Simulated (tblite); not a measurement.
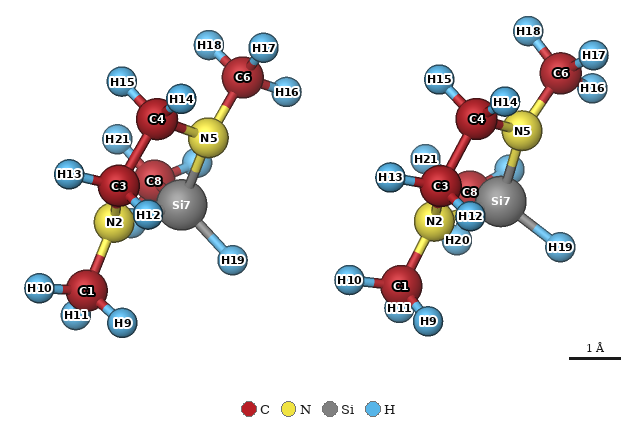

Two geometries of C5H14N2Si, drawn at one scale. One is the start of a relaxation, the other its converged end. The picture is a ball-and-stick view, seen from a free direction.

These are results of tblite 0.8.0, GFN2-xTB geometry optimisation, gas phase, not measurements. 

Which of the two is the end point?

The right one is the relaxed one. Over 92 geometry steps the energy falls by 29.4 kJ/mol. The atom that moves furthest after the best rigid fit is an H atom (0.46 Å). By element the largest moves are H 0.46 Å, C 0.23 Å, N 0.16 Å, Si 0.09 Å. Near-neighbour distances that change, for instance: C–Si 1.823 → 1.897 Å, C–N 1.490 → 1.444 Å, C–N 1.469 → 1.434 Å, C–C 1.552 → 1.526 Å. Bond angles that change, for instance: N–Si–H 110.3° → 117.3°, C–Si–H 115.9° → 109.3°, C–N–C 109.4° → 115.1°. Cost: 1.3 s on 1 thread of Arm Neoverse N1, with other jobs on the host.
